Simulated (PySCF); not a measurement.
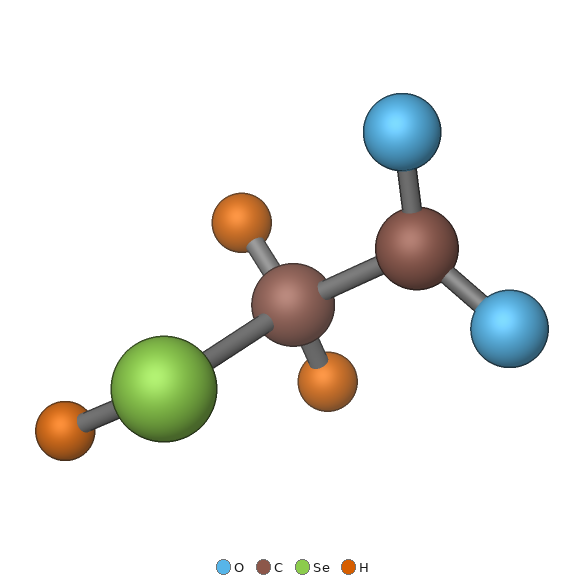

The species has charge −1 and is a spin singlet. The computed structure is the end point of a GFN2-xTB optimisation. No frequency run is at hand to confirm it as a minimum. Level of theory: PBE0/def2-SVPD, gas phase (PySCF 2.14.0).

**What is the mean static polarisability?**

71.7 bohr³.

**Estimate the HOMO energy (Kohn–Sham orbital).**

−1.97 eV.

The geometry is semi-empirical. Around Se such bond lengths and angles can be off by a tenth of an ångström or more and by several degrees, and values that hang on the shape move with them.

The TDDFT PBE0/def2-SVPD run behind this (8 atoms in its input) took 16 s of wall time on one thread of Arm Neoverse V1, with a peak memory of 0.67 GiB. The host was shared, so the time is rough.
